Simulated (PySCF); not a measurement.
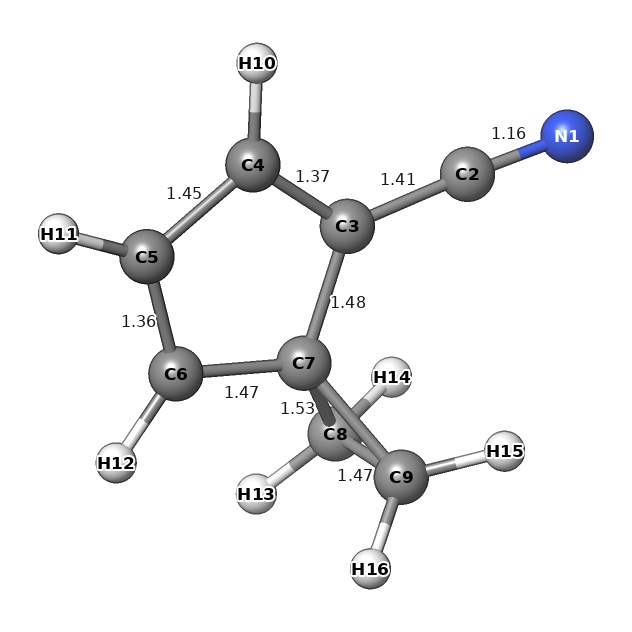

The numbers beside the sticks are distances in Å. Sticks don't show bond order. The geometry was computed by an optimisation with PBE0-D3(BJ)/def2-SVP. No frequency run is at hand to confirm it as a minimum.

> Which of the marked bonds are single, double, triple or aromatic?

N1–C2 triple; C2–C3 single; C3–C4 double; C3–C7 single; C4–C5 single; C5–C6 double; C6–C7 single; C7–C8 single; C8–C9 single.

> Give the structure as SMILES.

N#CC1=CC=CC12CC2

The PBE0-D3(BJ)/def2-SVP geometry optimisation behind this (16 atoms in its input) took 55 s of wall time on one thread (processor not recorded).
